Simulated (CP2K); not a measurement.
# OH− (SMILES [OH-]) at GFN2-xTB

What is the energy change on altering one bond length of OH− at GFN2-xTB? 

The results are computed with CP2K 2026.2.

### Step 1. The system as given

The species is OH− (2 atoms), meant as a singlet with charge -1. SMILES: `[OH-]`. Geometry: relaxed at PBE0-D4/def2-TZVPD.

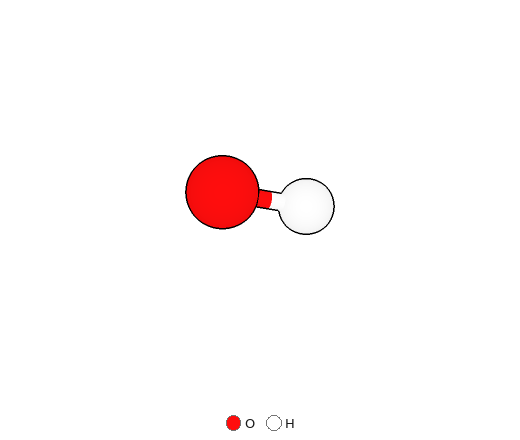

The structure, seen from a chosen angle (oxygen red, hydrogen white).

### Step 2. The energy at GFN2-xTB

Contents of molecule.xyz:

```xyz
2

O      0.411800    -0.131800     0.212500
H     -0.411800     0.131800    -0.212500
```

Contents of job.inp:

```
&FORCE_EVAL
  METHOD Quickstep
  &DFT
    CHARGE -1
    &QS
      METHOD XTB
      EPS_DEFAULT 1.0E-10
      &XTB
        GFN_TYPE TBLITE
        &TBLITE
          METHOD GFN2
        &END TBLITE
        CHECK_ATOMIC_CHARGES F
      &END XTB
    &END QS
    ! no periodic images
    &POISSON
      PERIODIC NONE
      POISSON_SOLVER ANALYTIC
    &END POISSON
    &SCF
      SCF_GUESS ATOMIC
      EPS_SCF 1.0E-06
      MAX_SCF 150
      ADDED_MOS 2
      &DIAGONALIZATION
        ALGORITHM STANDARD
      &END DIAGONALIZATION
      &MIXING
        METHOD DIRECT_P_MIXING
        ALPHA 0.4
      &END MIXING
      &SMEAR ON
        METHOD FERMI_DIRAC
        ELECTRONIC_TEMPERATURE [K] 300
      &END SMEAR
    &END SCF
    &PRINT
      &MOMENTS
        PERIODIC F
        REFERENCE COM
        MAX_MOMENT 1
      &END MOMENTS
      &MO ON
        ENERGIES T
        OCCUPATION_NUMBERS T
        NDIGITS 6
        &EACH
          QS_SCF 0
        &END EACH
        ADD_LAST NUMERIC
      &END MO
      &HIRSHFELD OFF
      &END HIRSHFELD
    &END PRINT
  &END DFT
  ! atoms, cell and kinds
  &SUBSYS
    &CELL
      ABC 12.8 12.3 12.4
      PERIODIC NONE
    &END CELL
    &TOPOLOGY
      COORD_FILE_NAME molecule.xyz
      COORD_FILE_FORMAT XYZ
      &CENTER_COORDINATES
      &END CENTER_COORDINATES
    &END TOPOLOGY
  &END SUBSYS
&END FORCE_EVAL

&GLOBAL
  PROJECT job
  RUN_TYPE ENERGY
  PRINT_LEVEL MEDIUM
&END GLOBAL
```

Launch:

```console
$ OMP_NUM_THREADS=1 cp2k.psmp job.inp > job.out
```

Output:

```text
CP2K| version string:                                       CP2K version 2026.2
[...]
 GLOBAL| Method name                                                        CP2K
[...]
 GLOBAL| Run type                                                         ENERGY
[...]
                             - Atoms:                                          2
[...]
                             - Spherical basis functions:                      5
[...]
 Number of electrons:                                                          8
[...]
  *** SCF run converged in     9 steps ***
[...]
  Fermi energy:                                                 0.46734028071279
[...]
 TB_DIPOLE| Moment [Debye]         -0.36358605       0.11636873      -0.18762029
 TB_DIPOLE| Derivative [a.u.]       0.00000000       0.00000000       0.00000000
[...]
 ENERGY| Total FORCE_EVAL ( QS ) energy [hartree]             -4.681491404953825
[...]
```

It took 0.26 s on 1 thread of Arm Neoverse V1, shared host.

### Step 3. The distorted shape

Contents of molecule.xyz:

```xyz
2

O      0.823580    -0.263594     0.424990
H     -0.411800     0.131800    -0.212500
```

Contents of job.inp:

```
&GLOBAL
   PROJECT_NAME job
   RUN_TYPE ENERGY
   PRINT_LEVEL MEDIUM
&END GLOBAL

&FORCE_EVAL
   METHOD Quickstep
   &DFT
      CHARGE -1
      MULTIPLICITY 1
      &QS
         METHOD XTB
         EPS_DEFAULT 1.0E-10
         &XTB
            GFN_TYPE TBLITE
            &TBLITE
               METHOD GFN2
            &END TBLITE
            CHECK_ATOMIC_CHARGES F
         &END XTB
      &END QS
      &POISSON
         PERIODIC NONE
         POISSON_SOLVER ANALYTIC
      &END POISSON
      &SCF
         SCF_GUESS ATOMIC
         EPS_SCF 1.0E-06
         MAX_SCF 150
         ADDED_MOS 2
         &DIAGONALIZATION
            ALGORITHM STANDARD
         &END DIAGONALIZATION
         &MIXING
            METHOD DIRECT_P_MIXING
            ALPHA 0.4
         &END MIXING
         &SMEAR ON
            METHOD FERMI_DIRAC
            ELECTRONIC_TEMPERATURE [K] 300
         &END SMEAR
      &END SCF
      # extra output
      &PRINT
         &MOMENTS
            PERIODIC F
            REFERENCE COM
            MAX_MOMENT 1
         &END MOMENTS
         &MO ON
            ENERGIES T
            OCCUPATION_NUMBERS T
            NDIGITS 6
            &EACH
               QS_SCF 0
            &END EACH
            ADD_LAST NUMERIC
         &END MO
         &HIRSHFELD OFF
         &END HIRSHFELD
      &END PRINT
   &END DFT
   # atoms, cell and kinds
   &SUBSYS
      &CELL
         ABC [angstrom] 13.2 12.4 12.6
         PERIODIC NONE
      &END CELL
      &TOPOLOGY
         COORD_FILE_NAME molecule.xyz
         COORD_FILE_FORMAT XYZ
         &CENTER_COORDINATES
         &END CENTER_COORDINATES
      &END TOPOLOGY
   &END SUBSYS
&END FORCE_EVAL
```

Launch:

```console
$ OMP_NUM_THREADS=1 cp2k.psmp -i job.inp -o job.out
```

Output:

```text
CP2K| version string:                                       CP2K version 2026.2
[...]
 GLOBAL| Method name                                                        CP2K
[...]
 GLOBAL| Run type                                                         ENERGY
[...]
                             - Atoms:                                          2
[...]
                             - Spherical basis functions:                      5
[...]
 Number of electrons:                                                          8
[...]
 *** WARNING in qs_mo_occupation.F:754 :: Fermi-Dirac smearing includes ***
 *** the last MO => Add more MOs for proper smearing.                   ***
[...]
  *** SCF run converged in    13 steps ***
[...]
  Fermi energy:                                                 0.02972364045640
[...]
 TB_DIPOLE| Moment [Debye]          0.65649140      -0.21011572       0.33876759
 TB_DIPOLE| Derivative [a.u.]       0.00000000       0.00000000       0.00000000
[...]
 ENERGY| Total FORCE_EVAL ( QS ) energy [hartree]             -4.620243064441585
[...]
```

Run time: 0.26 s. Hardware: 1 thread of Arm Neoverse V1, shared host.

### Step 4. Summary of results

Level: GFN2-xTB.

| quantity | value |
| --- | --- |
| first shape: total energy | -4.68149 Eh |
| first shape: HOMO energy | -0.26 eV |
| first shape: LUMO energy | 13.63 eV |
| first shape: HOMO–LUMO gap | 13.89 eV |
| distorted shape: total energy | -4.62024 Eh |
| distorted shape: HOMO energy | -1.75 eV |
| distorted shape: LUMO energy | 1.72 eV |
| distorted shape: HOMO–LUMO gap | 3.47 eV |
| energy change with the O1–H2 bond stretched from 0.964 to 1.445 Å | 1.667 eV |

**Reading.** With the O1–H2 bond stretched from 0.964 to 1.445 Å the energy rises by 1.67 eV (161 kJ/mol). The first shape isn't relaxed at this level, so the change isn't measured from a minimum.
